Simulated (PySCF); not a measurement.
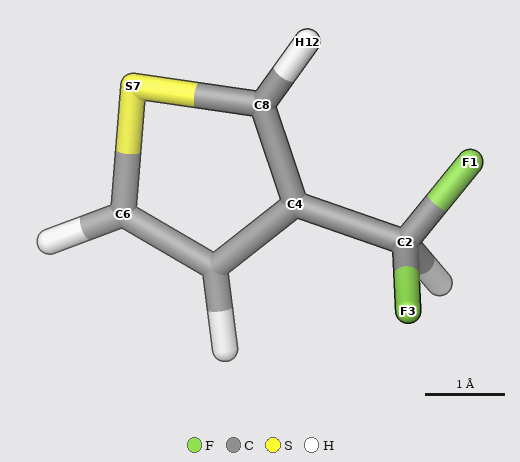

**Figure 1.** The structure (stick view, seen at an oblique angle; atoms are numbered from 1 in the order of the input). Bond lengths as drawn: C–C 1.36 to 1.50 Å, C–F 1.35 to 1.36 Å, C–H 1.07 to 1.10 Å and C–S 1.71 to 1.72 Å.

NMR shielding calculation, with input and output: C₅H₄F₂S

C₅H₄F₂S, SMILES FC(F)c1ccsc1, computed with GIAO PBE0/pcSseg-1 NMR shielding, non-relativistic, gas phase (PySCF 2.14.0).

The geometry comes from this level: GFN2-xTB, NEB image 3 of 0 to 8. It belongs to a series of runs on one base structure; here: NEB image 3 of 0 to 8. Figures and captions count atoms from 1; the log counts them from 0 in places.

Input file
```
{"job": {"kind": "nmr", "xc": "PBE0", "basis": "pcSseg-1", "pop": false}, "charge": 0, "multiplicity": 1}
F     -2.309100     1.196200     0.025500
C     -1.695500    -0.005200     0.149900
F     -2.238900    -0.804500    -0.808600
C     -0.212800     0.115300    -0.011700
C      0.698900    -0.934800     0.272000
C      1.985200    -0.565700     0.058200
S      2.112700     1.061000    -0.481200
C      0.412800     1.245800    -0.442000
H     -1.986400    -0.427500     1.126200
H      0.400500    -1.911600     0.607100
H      2.876900    -1.145300     0.193000
H     -0.043100     2.175700    -0.714500
```

The first line tells a small driver script what to run in PySCF; the rest is the geometry in Å.

Machine: 1 CPU thread, shared host.

Launched with:
```bash
OMP_NUM_THREADS=1 python <driver script> task.json out
```

What the program printed
```
coarse grid: 11712 points
cycle   1  E = -790.0439248218  dE =  1.471e+00  |g| = 6.937e-01  |ddm| = 3.475e+00
cycle   2  E = -789.9729348800  dE =  7.099e-02  |g| = 9.817e-01  |ddm| = 1.102e+00
cycle   3  E = -790.1284514908  dE = -1.555e-01  |g| = 4.155e-02  |ddm| = 6.583e-01
cycle   4  E = -790.1286860577  dE = -2.346e-04  |g| = 2.460e-02  |ddm| = 6.014e-02
cycle   5  E = -790.1288015490  dE = -1.155e-04  |g| = 7.936e-03  |ddm| = 2.858e-02
cycle   6  E = -790.1288141210  dE = -1.257e-05  |g| = 3.195e-03  |ddm| = 1.105e-02
cycle   7  E = -790.1288167660  dE = -2.645e-06  |g| = 6.579e-04  |ddm| = 3.462e-03
final grid: 112488 points
cycle   8  E = -790.1921843821  dE = -3.150e-05  |g| = 9.386e-03  |ddm| = 3.261e-02
cycle   9  E = -790.1921556790  dE =  2.870e-05  |g| = 1.434e-02  |ddm| = 2.307e-02
cycle  10  E = -790.1922048862  dE = -4.921e-05  |g| = 1.389e-03  |ddm| = 1.573e-02
cycle  11  E = -790.1922053450  dE = -4.588e-07  |g| = 4.445e-04  |ddm| = 1.705e-03
cycle  12  E = -790.1922053924  dE = -4.742e-08  |g| = 8.190e-05  |ddm| = 4.251e-04
cycle  13  E = -790.1922053937  dE = -1.223e-09  |g| = 2.478e-05  |ddm| = 8.081e-05
cycle  14  E = -790.1922053938  dE = -1.262e-10  |g| = 7.427e-06  |ddm| = 3.213e-05
```

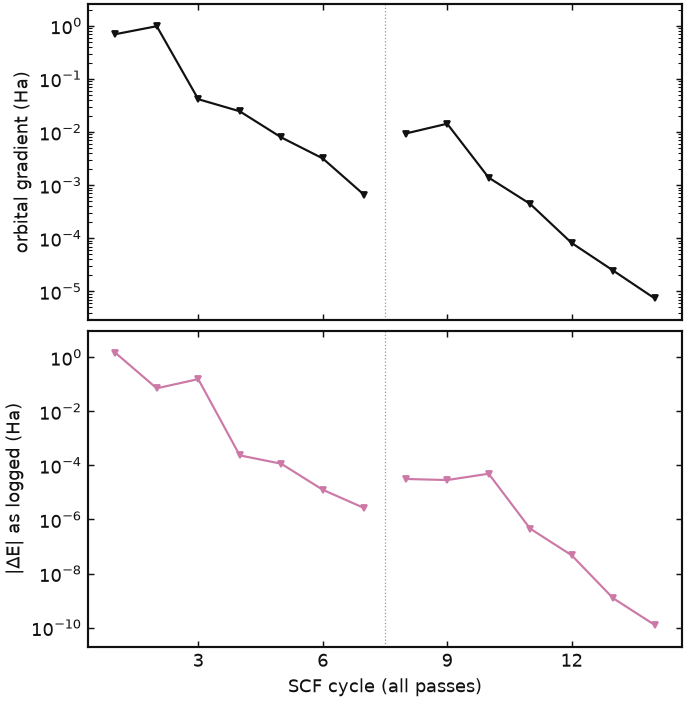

**Figure 2.** Convergence of the self-consistent field: orbital gradient and size of the energy change against the SCF cycle. The dotted line marks the change from a coarse to the final integration grid. The first 7 cycles use a coarse grid, the final grid takes over at cycle 8, and the field converges after 14 cycles in all.

```
converged SCF energy = -790.1922053938

GIAO shielding tensors (ppm)
atom      isotropic    diamagn.    paramagn.     s11        s22        s33       span
  0 F      320.090     471.216    -151.126    215.964    352.847    391.459    175.496
  1 C       68.546     232.937    -164.391     50.628     66.286     88.723     38.095
  2 F      286.715     471.566    -184.852    179.989    321.507    358.648    178.659
  3 C       44.508     262.369    -217.861    -26.449     30.371    129.603    156.052
  4 C       57.382     249.091    -191.709    -26.549     43.918    154.776    181.325
  5 C       51.237     260.083    -208.845    -36.801     46.165    144.348    181.148
  6 S      278.305    1055.886    -777.581    136.279    285.383    413.253    276.974
  7 C       52.957     253.719    -200.762    -33.815     41.407    151.280    185.095
  8 H       24.590      26.861      -2.270     21.718     23.909     28.144      6.426
  9 H       24.430      31.261      -6.831     21.088     25.237     26.965      5.877
 10 H       24.406      30.392      -5.986     21.345     24.622     27.253      5.908
 11 H       24.096      31.262      -7.167     20.329     24.533     27.426      7.097
```

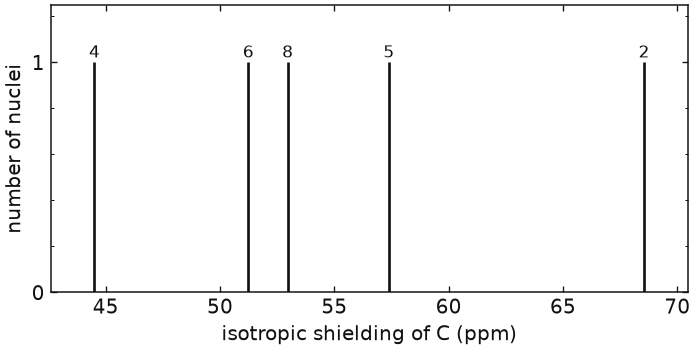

**Figure 3.** Isotropic shieldings of the carbon nuclei in this fixed geometry, labelled by atom number; shielding grows to the right, so chemical shift grows to the left. The least shielded is C4 (44.5 ppm), the most shielded C2 (68.5 ppm).

Summary

- outcome: converged
- total energy: −790.192205 hartree
- HOMO: −7.38 eV
- LUMO: −0.82 eV
- dipole moment: 2.24 D
- isotropic shielding, F: 286.7 to 320.1 ppm
- isotropic shielding, C: 44.5 to 68.5 ppm
- isotropic shielding, S: 278.3 ppm
- isotropic shielding, H: 24.1 to 24.6 ppm
- wall time: 46 s
- peak memory: 0.79 GiB

Hardware used: one thread of Intel Xeon at 2.5 GHz. The machine was shared with other jobs.
